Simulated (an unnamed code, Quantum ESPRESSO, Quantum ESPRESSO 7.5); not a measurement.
# The work function of W(110), 5 layers, one monolayer of Mg on longbridge sites, level by level

How much energy does it take to lift an electron out of W(110), 5 layers, one monolayer of Mg on longbridge sites, and how far do the settings matter?

Program: Quantum ESPRESSO 7.5. Level of theory: plane-wave DFT, PBE, GBRV ultrasoft pseudopotentials (geometry and cross-check by the unnamed code with PAW datasets; geometry under PBE). Results are calculated unless marked as measured.

## (1) The starting structure

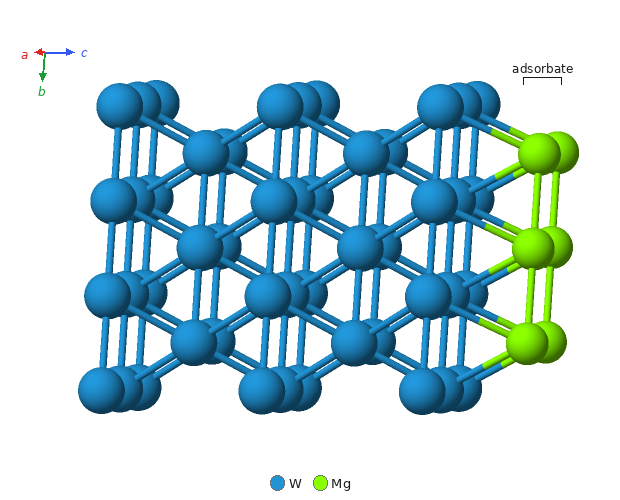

The starting structure, seen from the side, with the c axis across the page (tungsten blue, magnesium green). 2×3×1 cells are drawn. Some periodic images of atoms are drawn too.

The cell holds 6 atoms: 5 W and 1 Mg. Cell: a = 2.737 Å, b = 2.737 Å, c = 27.938 Å, α = 90.0°, β = 90.0°, γ = 70.5°. It derives from W. Vacuum lies along c.

## (2) Relaxation with the unnamed code

A relaxation in the unnamed code fixes the structure of this slab for the runs on it.

input.yaml reads:

```yaml
crystal:
  lattice:
    - [2.2344574285, -1.58, 0.0]
    - [2.2344574285, 1.58, 0.0]
    - [0.0, 0.0, 27.9378297142]
  atoms:
    - { symbol: W, position: [0.0, 0.0, 0.2970882164] }
    - { symbol: W, position: [0.5, 0.5, 0.3770678516] }
    - { symbol: W, position: [0.0, 0.0, 0.4570474868] }
    - { symbol: W, position: [0.5, 0.5, 0.537027122] }
    - { symbol: W, position: [0.0, 0.0, 0.6170067572] }
    - { symbol: Mg, position: [0.5, 0.5, 0.7095493787] }
kpoints:
  mp_grid: { grid: [10, 10, 1] }
hamiltonian:
  xc: pbe
scf:
  occupations: { method: fermi_dirac, width: 0.1 }
  convergence: { dr2_threshold: 1.0e-08 }
efield:
  axis: 3
  dipole_correction: true
  ramp_position: 0.97
  ramp_width: 0.04
relax:
  f_tol: 0.01
  constraints: [{ sites: [0, 1, 2] }]
output:
  write_potential: true
  write_density: true
  volumetric_format: npy
```

Run with:

```bash
$ dft run input.yaml --threads 4 --pin off --max-ram 8192MiB --backend cpu --events-out ev --progress --plain --runs-dir out
```

Numbers of over 12 decimals in the logs are rounded to 6 here.

The program printed:

```text
Engine: dft, x86_64-unknown-linux-gnu
Pseudopotentials: kind: paw
Pseudopotential: W, paw, valence charge 14, recommended cutoff 420 eV (normal), W.paw
Pseudopotential: Mg, paw, valence charge 10, recommended cutoff 420 eV (normal), Mg.paw
Functional definition: PBE
  parameter kappa = 0.804
  parameter beta = 0.066725
  exchange = pbe_x(kappa = kappa, mu = beta*pi^2/3)
  correlation = pbe_c(beta = beta)
Crystal: 6 atoms, lattice volume = 197.266 Å³
Basis set: ecut = 420 eV, 3911 PW (Γ), exchange–correlation on 40×40×384 points (8 copies of the dense FFT grid, shifted against one another)
Bands: 48, of which v1, the nominal top of the filled ones, is band 40 counted from 1 (39 counted from 0)
Symmetry: 4 space group operations
Space group: Cmm2 (ITA 35), of the structure as read, at distance tolerance 5.8e-5 Å
k-points: 31 of 100
Non-local potential: W, projectors of the file, l = 0: 3, l = 1: 2, l = 2: 2, l = 3: 1
Non-local potential: Mg, projectors of the file, l = 0: 3, l = 1: 2, l = 2: 1
PAW form: soft (Blöchl's): semilocal exchange-correlation on the pseudo side does not see the compensation charge
PAW one-centre angular grid: W, 590 points (default); XC on 64 Gauss nodes
PAW one-centre angular grid: Mg, 110 points (default); XC on 64 Gauss nodes
Initial density: superposition of atomic densities (neutral atoms: chi_scale 0, normalization atom), corrected by the library's trained network
Initial wavefunctions: pseudopotential atomic-orbital guess
Functional: x = pbe(κ = 0.804, μ = 0.219515), c = pbe(β = 0.066725)
SCF iter   1: F=—  HF=-53845.659008 eV  |F-HF|=—  |Δ(HF+E_count)|=         —  Δρ=7.67e-3  dr2=5.88e0  ethr=1.77e-3  p=0.050 e·Å  D=4.63e-2 V/Å  ΔV_dip=-1.29 eV  dr2_dipole=4.85e0  V_vac-E_F(+/−)=3.82/5.11 eV  ⟨swp⟩=9.1  Hψ=7103  notcnv=0
efield: sawtooth ramp at fractional position 0.9700 (set: `efield.ramp_position`, or a place that a band, a saddle search or an elastic batch's reference lends), width 0.0400; the density the first Hamiltonian is built on has a dipole p = 0.050 e·Å; the dipole correction subtracts the counter field D = 4.63e-2 V/Å, which shifts the + side's vacuum level by -1.29 eV against the − side's; the planar-averaged density in the ramp window peaks in size at 1.6e-5 e/Å³
preconditioner: auto → LDOS  [metal: Δε(μ)=0.056 eV  Ē_g=4.857 eV  σ=0.100 eV  W_gap=0.14  n_scr=20 (ndim 8)  ℏωp=15.0 eV  f_vac=0.453  D(μ)=3.39/eV (n_scr^D=14)  β→1.0]
SCF iter   2: F=—  HF=-53845.570005 eV  |F-HF|=—  |Δ(HF+E_count)|=   8.90e-2  Δρ=2.72e-3  dr2=1.56e-1  ethr=1.77e-3  p=0.032 e·Å  D=2.92e-2 V/Å  ΔV_dip=-0.82 eV  dr2_dipole=6.15e-2  V_vac-E_F(+/−)=4.10/4.92 eV  ⟨swp⟩=1.8  Hψ=1811  notcnv=0
SCF iter   3: F=—  HF=-53845.562004 eV  |F-HF|=—  |Δ(HF+E_count)|=   8.00e-3  Δρ=8.17e-4  dr2=7.45e-3  ethr=1.95e-4  p=0.034 e·Å  D=3.14e-2 V/Å  ΔV_dip=-0.88 eV  dr2_dipole=1.49e-3  V_vac-E_F(+/−)=4.05/4.92 eV  ⟨swp⟩=2.2  Hψ=1988  notcnv=0
SCF iter   4: F=—  HF=-53845.561348 eV  |F-HF|=—  |Δ(HF+E_count)|=   6.56e-4  Δρ=1.34e-4  dr2=1.57e-4  ethr=9.31e-6  p=0.034 e·Å  D=3.13e-2 V/Å  ΔV_dip=-0.88 eV  dr2_dipole=3.02e-5  V_vac-E_F(+/−)=4.05/4.92 eV  ⟨swp⟩=2.2  Hψ=2017  notcnv=0
SCF iter   5: F=—  HF=-53845.561335 eV  |F-HF|=—  |Δ(HF+E_count)|=   1.32e-5  Δρ=4.50e-5  dr2=9.21e-6  ethr=1.96e-7  p=0.034 e·Å  D=3.12e-2 V/Å  ΔV_dip=-0.87 eV  dr2_dipole=4.81e-8  V_vac-E_F(+/−)=4.05/4.92 eV  ⟨swp⟩=2.9  Hψ=2246  notcnv=0
SCF iter   6: F=—  HF=-53845.561569 eV  |F-HF|=—  |Δ(HF+E_count)|=   2.34e-4  Δρ=1.56e-5  dr2=8.80e-7  ethr=1.15e-8  p=0.034 e·Å  D=3.12e-2 V/Å  ΔV_dip=-0.87 eV  dr2_dipole=9.15e-8  V_vac-E_F(+/−)=4.05/4.92 eV  ⟨swp⟩=3.2  Hψ=2364  notcnv=0
SCF iter   7: F=—  HF=-53845.561570 eV  |F-HF|=—  |Δ(HF+E_count)|=   6.94e-7  Δρ=6.20e-6  dr2=1.92e-7  ethr=1.10e-9  p=0.034 e·Å  D=3.12e-2 V/Å  ΔV_dip=-0.87 eV  dr2_dipole=3.17e-8  V_vac-E_F(+/−)=4.05/4.92 eV  ⟨swp⟩=3.1  Hψ=2607  notcnv=0
SCF iter   8: F=-53845.561570 eV  HF=-53845.561570 eV  |F-HF|=1.51e-8  |Δ(HF+E_count)|=   1.10e-7  Δρ=1.64e-6  dr2=8.86e-9  ethr=1.25e-11  p=0.034 e·Å  D=3.11e-2 V/Å  ΔV_dip=-0.87 eV  dr2_dipole=1.82e-9  V_vac-E_F(+/−)=4.05/4.92 eV  ⟨swp⟩=10.0  Hψ=12830  notcnv=0
SCF 1 converged in 8 iterations: F = -53845.561570 eV  dr2 = 8.86e-9
  greatest PAW one-centre occupation: 1.000 electrons in one spin orbital (limit 2), on the Mg atom at site 5 (counted from 0), in its partial waves of l = 0
relax step   1: F+E_penalty+E_count = -53845.56156963 eV  Δ(F+E_penalty+E_count) = +0.000e0 eV  max|allowed force component| = 4.727e-1 eV/Å  Δτ_max = 0.0000 Å  (8 SCF iters, accepted)
Initial density: handed on by an earlier stage of this run
Initial wavefunctions: those handed on with the density
iter 1 solved again at ethr=2.85e-3 eV; its pass at ethr=3.10e-3 eV (dr2=2.28e0 eV) is discarded
SCF iter   1: F=—  HF=-53845.644962 eV  |F-HF|=—  |Δ(HF+E_count)|=         —  Δρ=1.18e-2  dr2=2.34e0  ethr=2.85e-3  p=0.034 e·Å  D=3.11e-2 V/Å  ΔV_dip=-0.87 eV  dr2_dipole=5.37e-1  V_vac-E_F(+/−)=4.09/4.96 eV  ⟨swp⟩=1.0  Hψ=6043  notcnv=0
efield: sawtooth ramp at fractional position 0.9700 (set: `efield.ramp_position`, or a place that a band, a saddle search or an elastic batch's reference lends), width 0.0400; the density the first Hamiltonian is built on has a dipole p = 0.034 e·Å; the dipole correction subtracts the counter field D = 3.11e-2 V/Å, which shifts the + side's vacuum level by -0.87 eV against the − side's; the planar-averaged density in the ramp window peaks in size at 2.0e-6 e/Å³
preconditioner: auto → LDOS  [metal: Δε(μ)=0.128 eV  Ē_g=4.852 eV  σ=0.100 eV  W_gap=0.31  n_scr=20 (ndim 8)  ℏωp=15.0 eV  f_vac=0.460  D(μ)=3.41/eV (n_scr^D=14)  β→1.0]
SCF iter   2: F=—  HF=-53845.571319 eV  |F-HF|=—  |Δ(HF+E_count)|=   7.36e-2  Δρ=6.23e-3  dr2=4.96e-1  ethr=2.85e-3  p=0.040 e·Å  D=3.68e-2 V/Å  ΔV_dip=-1.03 eV  dr2_dipole=1.95e-2  V_vac-E_F(+/−)=3.88/4.91 eV  ⟨swp⟩=2.9  Hψ=2571  notcnv=0
SCF iter   3: F=—  HF=-53845.528519 eV  |F-HF|=—  |Δ(HF+E_count)|=   4.28e-2  Δρ=1.65e-3  dr2=3.12e-2  ethr=6.20e-4  p=0.036 e·Å  D=3.28e-2 V/Å  ΔV_dip=-0.92 eV  dr2_dipole=6.63e-3  V_vac-E_F(+/−)=4.00/4.92 eV  ⟨swp⟩=2.6  Hψ=2482  notcnv=0  defer=1
SCF iter   4: F=—  HF=-53845.524425 eV  |F-HF|=—  |Δ(HF+E_count)|=   4.09e-3  Δρ=3.27e-4  dr2=1.26e-3  ethr=3.90e-5  p=0.036 e·Å  D=3.29e-2 V/Å  ΔV_dip=-0.92 eV  dr2_dipole=3.19e-4  V_vac-E_F(+/−)=4.00/4.92 eV  ⟨swp⟩=2.9  Hψ=2298  notcnv=0  defer=1
[...]
SCF iter   3: F=—  HF=-53845.606359 eV  |F-HF|=—  |Δ(HF+E_count)|=   8.31e-3  Δρ=1.00e-3  dr2=1.05e-2  ethr=1.15e-4  p=0.034 e·Å  D=3.11e-2 V/Å  ΔV_dip=-0.87 eV  dr2_dipole=1.92e-4  V_vac-E_F(+/−)=4.05/4.92 eV  ⟨swp⟩=2.6  Hψ=2393  notcnv=0
SCF iter   4: F=—  HF=-53845.604801 eV  |F-HF|=—  |Δ(HF+E_count)|=   1.56e-3  Δρ=1.63e-4  dr2=1.32e-4  ethr=1.32e-5  p=0.034 e·Å  D=3.09e-2 V/Å  ΔV_dip=-0.86 eV  dr2_dipole=4.19e-7  V_vac-E_F(+/−)=4.06/4.92 eV  ⟨swp⟩=2.8  Hψ=2194  notcnv=0
SCF iter   5: F=—  HF=-53845.604772 eV  |F-HF|=—  |Δ(HF+E_count)|=   2.89e-5  Δρ=6.51e-5  dr2=1.73e-5  ethr=1.65e-7  p=0.034 e·Å  D=3.09e-2 V/Å  ΔV_dip=-0.86 eV  dr2_dipole=1.40e-6  V_vac-E_F(+/−)=4.06/4.92 eV  ⟨swp⟩=2.9  Hψ=2689  notcnv=0
SCF iter   6: F=—  HF=-53845.604739 eV  |F-HF|=—  |Δ(HF+E_count)|=   3.30e-5  Δρ=2.55e-5  dr2=2.81e-6  ethr=2.16e-8  p=0.034 e·Å  D=3.09e-2 V/Å  ΔV_dip=-0.86 eV  dr2_dipole=6.08e-9  V_vac-E_F(+/−)=4.06/4.92 eV  ⟨swp⟩=2.0  Hψ=2015  notcnv=0
SCF iter   7: F=—  HF=-53845.604985 eV  |F-HF|=—  |Δ(HF+E_count)|=   2.46e-4  Δρ=4.83e-6  dr2=7.84e-8  ethr=3.51e-9  p=0.034 e·Å  D=3.10e-2 V/Å  ΔV_dip=-0.86 eV  dr2_dipole=2.20e-8  V_vac-E_F(+/−)=4.05/4.92 eV  ⟨swp⟩=2.0  Hψ=2051  notcnv=0
SCF iter   8: F=-53845.604985 eV  HF=-53845.604985 eV  |F-HF|=1.56e-8  |Δ(HF+E_count)|=   4.48e-8  Δρ=1.76e-6  dr2=7.56e-9  ethr=1.25e-11  p=0.034 e·Å  D=3.10e-2 V/Å  ΔV_dip=-0.87 eV  dr2_dipole=3.65e-10  V_vac-E_F(+/−)=4.05/4.92 eV  ⟨swp⟩=12.0  Hψ=11957  notcnv=0
SCF 3 converged in 8 iterations: F = -53845.604985 eV  dr2 = 7.56e-9
relax step   3: F+E_penalty+E_count = -53845.60498496 eV  Δ(F+E_penalty+E_count) = -4.342e-2 eV  max|allowed force component| = 1.032e-1 eV/Å  Δτ_max = 0.0950 Å  (8 SCF iters, accepted)
[...]
relax step   4: F+E_penalty+E_count = -53845.60533579 eV  Δ(F+E_penalty+E_count) = -3.508e-4 eV  max|allowed force component| = 1.312e-1 eV/Å  Δτ_max = 0.0300 Å  (7 SCF iters, accepted)
SCF iter   1: F=—  HF=-53845.606039 eV  |F-HF|=—  |Δ(HF+E_count)|=         —  Δρ=4.85e-4  dr2=2.02e-3  ethr=1.53e-5  p=0.034 e·Å  D=3.12e-2 V/Å  ΔV_dip=-0.87 eV  dr2_dipole=4.53e-5  V_vac-E_F(+/−)=4.04/4.92 eV  ⟨swp⟩=2.3  Hψ=2557  notcnv=0
efield: sawtooth ramp at fractional position 0.9700 (set: `efield.ramp_position`, or a place that a band, a saddle search or an elastic batch's reference lends), width 0.0400; the density the first Hamiltonian is built on has a dipole p = 0.034 e·Å; the dipole correction subtracts the counter field D = 3.12e-2 V/Å, which shifts the + side's vacuum level by -0.87 eV against the − side's; the planar-averaged density in the ramp window peaks in size at 2.7e-6 e/Å³
preconditioner: auto → LDOS  [metal: Δε(μ)=0.039 eV  Ē_g=4.860 eV  σ=0.100 eV  W_gap=0.10  n_scr=20 (ndim 8)  ℏωp=15.0 eV  f_vac=0.458  D(μ)=3.66/eV (n_scr^D=16)  β→1.0]
SCF iter   2: F=—  HF=-53845.605986 eV  |F-HF|=—  |Δ(HF+E_count)|=   5.29e-5  Δρ=3.29e-4  dr2=9.55e-4  ethr=2.53e-6  p=0.034 e·Å  D=3.12e-2 V/Å  ΔV_dip=-0.87 eV  dr2_dipole=5.49e-7  V_vac-E_F(+/−)=4.05/4.92 eV  ⟨swp⟩=2.4  Hψ=2290  notcnv=0
SCF iter   3: F=—  HF=-53845.605835 eV  |F-HF|=—  |Δ(HF+E_count)|=   1.50e-4  Δρ=7.21e-5  dr2=3.26e-5  ethr=1.19e-6  p=0.034 e·Å  D=3.11e-2 V/Å  ΔV_dip=-0.87 eV  dr2_dipole=5.55e-8  V_vac-E_F(+/−)=4.05/4.92 eV  ⟨swp⟩=2.5  Hψ=2434  notcnv=0
SCF iter   4: F=—  HF=-53845.605800 eV  |F-HF|=—  |Δ(HF+E_count)|=   3.51e-5  Δρ=1.79e-5  dr2=1.27e-6  ethr=4.08e-8  p=0.034 e·Å  D=3.11e-2 V/Å  ΔV_dip=-0.87 eV  dr2_dipole=2.16e-8  V_vac-E_F(+/−)=4.05/4.92 eV  ⟨swp⟩=2.8  Hψ=2466  notcnv=0
SCF iter   5: F=—  HF=-53845.606047 eV  |F-HF|=—  |Δ(HF+E_count)|=   2.47e-4  Δρ=5.30e-6  dr2=7.88e-8  ethr=1.59e-9  p=0.034 e·Å  D=3.11e-2 V/Å  ΔV_dip=-0.87 eV  dr2_dipole=1.97e-10  V_vac-E_F(+/−)=4.05/4.92 eV  ⟨swp⟩=2.7  Hψ=2425  notcnv=0
SCF iter   6: F=-53845.606047 eV  HF=-53845.606047 eV  |F-HF|=5.97e-9  |Δ(HF+E_count)|=   9.51e-8  Δρ=1.35e-6  dr2=5.39e-9  ethr=1.25e-11  p=0.034 e·Å  D=3.11e-2 V/Å  ΔV_dip=-0.87 eV  dr2_dipole=6.30e-12  V_vac-E_F(+/−)=4.05/4.92 eV  ⟨swp⟩=11.3  Hψ=11490  notcnv=0
SCF 5 converged in 6 iterations: F = -53845.606047 eV  dr2 = 5.39e-9
relax step   5: F+E_penalty+E_count = -53845.60604683 eV  Δ(F+E_penalty+E_count) = -7.110e-4 eV  max|allowed force component| = 4.672e-3 eV/Å  Δτ_max = 0.0075 Å  (6 SCF iters, accepted)
NSCF: frozen V_eff on 31 k-points
the band table was solved once a step of the walk had ended and its energy, with any forces and stress, was formed, with the checks that follow a solve (6969 applications of the Hamiltonian). They found nothing against the state; the energy, forces and stress were not computed again (output.eigenvalues in the input reference)
WARN: The output density's exchange-correlation potential varies sharply where the density is thin. Do not read a vacuum level from v_tot or v_xc, or from such a field of the output density. On a cell that repeats whose density bears no net charge and no dipole along the vacuum's axis use v_es (v_loc + v_h of the components); under efield.dipole_correction with no amplitude use v_es + v_field, which holds any externa [...]
SCF converged after 6 iterations
Free energy (F): -53845.606047 eV
Harris-Foulkes:  -53845.606047 eV  (|F-HF|=5.97e-9)
Internal energy: -53845.484599 eV  (E = F + TS)
E sigma→0 (E₀):  -53845.545323 eV
Entropy (-TS):   -0.121448 eV (-20.241 meV/atom)
Fermi energy:    7.551097 eV
Dipole field:    D = 0.031118 V/Å  (p = 0.033923 e·Å, saw-weighted, corrected)
Work function:   Φ+ = 4.0488 eV   Φ− = 4.9181 eV
Levels:          The Fermi level and band energies are counted from a zero that moves with the ramp; work functions are not
--- Per-component energies (eV) ---
  E_band       = -1787.187962
  E_kinetic    = 2321.081536
  E_local      = -112926.758093  (includes V_loc(G=0)·N_el)
  E_nonlocal   = 99.390608
  E_hartree    = 55298.960059
  E_xc         = -1360.940422
  E_vxc        = -1227.738925  (∫ρ·V_xc dr)
  E_paw        = -43104.052823  (= ΣΔE_a)
  E_vpaw       = -651.204087  (= ΣTr[D̂ρ^β])
  E_aug_tail   = -0.000295  (compensation charges beyond the density's cutoff)
  E_efield     = 0.000528  (sawtooth field / dipole correction)
  E_vefield    = 0.103171  (∫n·V_field dr)
  E_ewald      = 45826.834303
  E_smearing   = -0.121448  (= −TS)
  E_closure    = -0.000000  (closes the sum)
  Σ components = -53845.606047   (vs F -53845.606047, Δ=0.00e0)
--- Forces (eV/Å), atoms counted from 1 ---
  atom   1  W      0.00000000    -0.00000000     0.33757495
  atom   2  W      0.00000000    -0.00000000    -0.67904643
  atom   3  W      0.00000000     0.00000000     0.33931882
  atom   4  W      0.00000000     0.00000000    -0.00177317
  atom   5  W     -0.00000000     0.00000000     0.00467233
  atom   6  Mg    -0.00000000     0.00000000    -0.00075812
  max |Σ_I F_I| component: 1.16e-5 eV/Å
--- Band table (eV; the first three rows and the last of 31) ---
  k-point 0: bands = [... 36 lower, 6.1309, 6.1825, 6.2689, 6.7241, 7.0058, 7.7932, 7.9253, 9.1831, ... 4 higher]
  k-point 1: bands = [... 36 lower, 6.0216, 6.0627, 6.4992, 6.6980, 6.9444, 7.3950, 8.0607, 8.9530, ... 4 higher]
  k-point 2: bands = [... 36 lower, 5.6857, 5.8362, 6.2061, 6.3736, 7.4404, 7.6926, 8.7070, 8.9355, ... 4 higher]
  k-point 30: bands = [... 36 lower, 7.4863, 7.4934, 8.0895, 8.7478, 8.9757, 9.1900, 9.2834, 10.2839, ... 4 higher]
--- Relaxed structure (5 steps of the walk, 4 accepted, 0 SCFs on fresh bases) ---
  F+E_penalty+E_count = -53845.60604683 eV   max|allowed force component| = 4.672e-3 eV/Å
  atoms:
    - { symbol: W, position: [0.0, 0.0, 0.2970882164] }
    - { symbol: W, position: [0.5, 0.5, 0.3770678516] }
    - { symbol: W, position: [0.0, 0.0, 0.457047] }
    - { symbol: W, position: [0.5, 0.5, 0.538259] }
    - { symbol: W, position: [0, 0, 0.618468] }
    - { symbol: Mg, position: [0.5, 0.5, 0.705152] }
```

Elapsed: 45 s, on 4 threads of Intel Xeon at 2.70GHz, shared host; peak memory 0.66 GiB.

The steps of the relaxation:

```csv
step,energy less that of the first step (eV),largest force component (eV/Å)
1,0.0000,0.4727
2,0.0370,1.0172
3,-0.0434,0.1032
4,-0.0438,0.1312
5,-0.0445,0.0047
```

Relaxation step 2 was tried and not accepted.

Forces are held to the 4 operations that the run works with; a distortion that breaks them can't arise in this run.

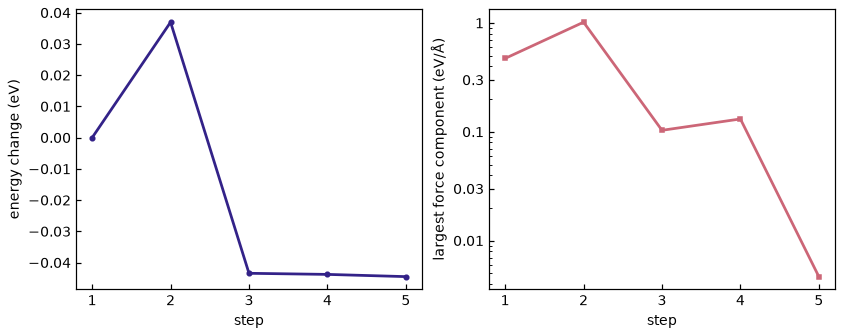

Energy and largest force along the relaxation.

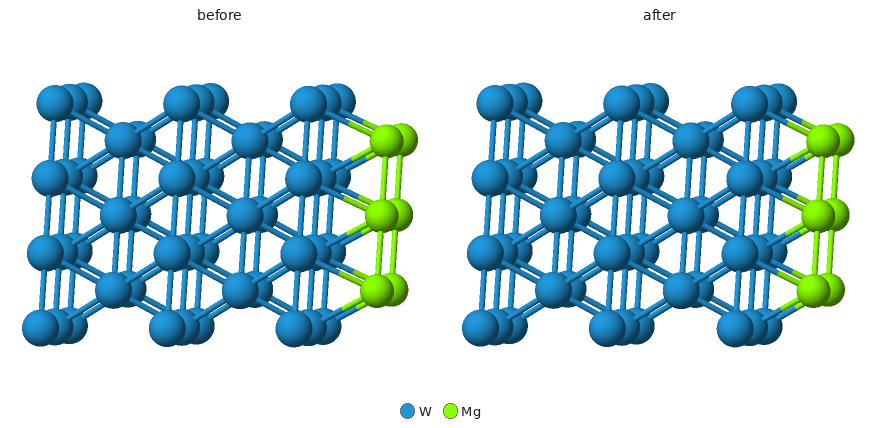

The structure before and after the relaxation, drawn at the same scale.

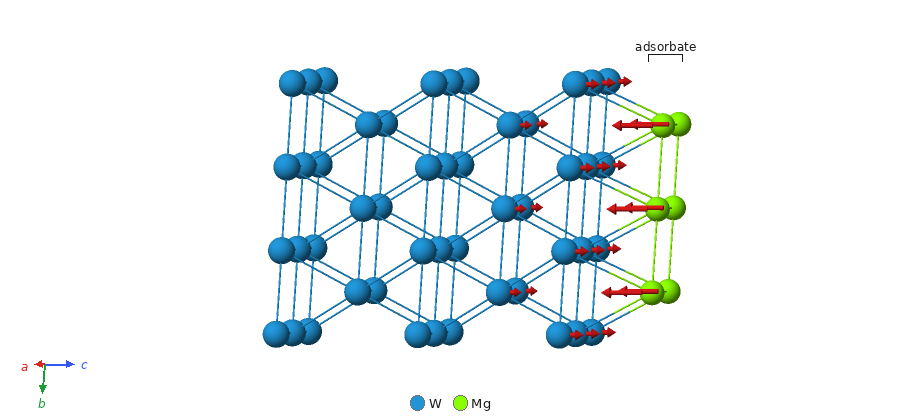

Displacements in the relaxation, exaggerated; the longest in the cell stands for 0.12 Å. 2×3×1 cells are drawn. Some periodic images of atoms are drawn too.

The atoms that moved most (Å):

```csv
atom,dx,dy,dz,length
Mg6,0.000,0.000,-0.123,0.123
W5,0.000,0.000,0.041,0.041
W4,0.000,0.000,0.034,0.034
```

The relaxation lowers the energy by 7 meV an atom. Held were the atoms numbered 1, 2 and 3; the forces quoted are those on the free ones.

This step gave:

| Property | Result |
| --- | --- |
| free energy | -53845.6060 eV |
| energy at zero smearing | -53845.5453 eV |
| smearing term TS | 0.1214 eV |
| Fermi energy | 7.551 eV |
| symmetry operations | 4 |
| work function of the upper face | 4.049 eV |
| work function of the lower face | 4.918 eV |
| dipole along the normal | 0.03392 e·Å |

(Continued in part 2 of 6.)

[Logs are printed without paths, hosts, clocks, repeated set-up lines and the standing remarks that a program may print on its own settings, such as how far it seeks lower states.]

[Hosts, paths, dates, database ids (printed as entryN), source tags and the programs' standing remarks are cut or masked in the printed files.]

[Maps of the electrostatic potential energy from the unnamed code leave out the sawtooth potential of an applied field or a dipole correction, so their vacuum need not be flat; planar profiles and work functions include it.]
